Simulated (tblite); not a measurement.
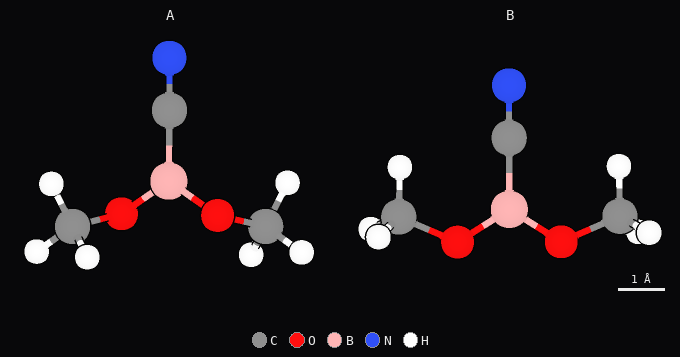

Two geometries of C$_{3}$H$_{6}$BNO$_{2}$, drawn at one scale. One is the start of a relaxation, the other its converged end. Style: ball-and-stick. Shown face on.

Method: GFN2-xTB geometry optimisation, gas phase (tblite 0.8.0). 

Question: Which one is relaxed?

Answer: Structure B is the relaxed one. Over 77 geometry steps the energy falls by 1.565 eV. The largest moves after the best rigid fit, 1.18 Å, are those of H atoms. By element the largest moves are H 1.18 Å, O 1.08 Å, B 0.62 Å, C 0.60 Å, N 0.60 Å. Among the contacts that change: B–O 1.485 → 1.345 Å, B–O 1.460 → 1.345 Å, C–H 1.116 → 1.093 Å, B–C 1.549 → 1.564 Å. Bond angles that change, for instance: B–O–C 108.4° → 125.0°, O–B–O 120.5° → 116.3°, O–C–H 112.5° → 108.5°. Groups turn about B–O by about 95°, B–O by about 90°, C–O by about 65°. Cost: 0.62 s on 1 thread of Arm Neoverse N1, on a shared host.
